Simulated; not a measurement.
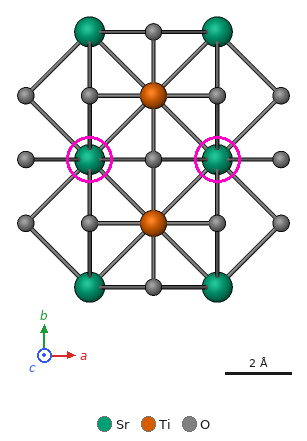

Perfect SrTiO3. Style: ball-and-stick. Shown: the atoms within 4.6 Å of one point, in a slice 4.2 Å thick across the line of sight, along the c axis.

Level of theory: DFT, PBEsol, PAW, plane waves. (plane-wave cutoff 420 eV; k-point mesh 1 × 1 × 1; mesh shifted by (0.25, 0.25, 0.25); no spin polarisation) Fermi-Dirac smearing of 0.01 eV. The axes drawn are those of the host's conventional cell.

Two strontium atoms are replaced by niobium, the two sites 3.9 Å apart at the ringed places, in charge state 0. The supercell has 40 sites, and the atoms are relaxed at the host's cell.

Question: How do the neighbours respond?

Answer: One site: in the host the Sr atom has 12 O at 2.75 Å; the Nb atom ends with 6 O at 2.07 to 2.32 Å. The other site: in the host the Sr atom has 12 O at 2.75 Å; the Nb atom ends with 6 O at 2.07 to 2.32 Å. Of the host's atoms, an oxygen atom moves furthest from its site, by 0.67 Å. The Nb atom itself moves about 0.91 Å from where it was put, the exact value depending on how a shift of the host is counted. The Nb atom itself moves about 0.91 Å from where it was put, the exact value depending on how a shift of the host is counted.

The relaxed defect, seen from the same direction:

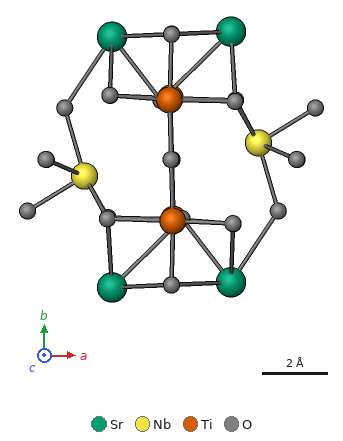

Limits of the set-up: the periodic images lie only 7.8 Å apart, so the values are limited by the cell's size.

Run time: a run of the PBEsol relaxation behind this (40 atoms in its input) needed 1.9 min (wall time) on one NVIDIA H100 GPU, with 2 threads of AMD EPYC 7R13. The command was `dft run in.yaml --threads 2 --pin off --max-ram 30400MiB --runs-dir r --events-out ev --progress --plain --backend cuda --devices 0, --max-vram 18GiB`. The machine was shared, and the program was a development build.
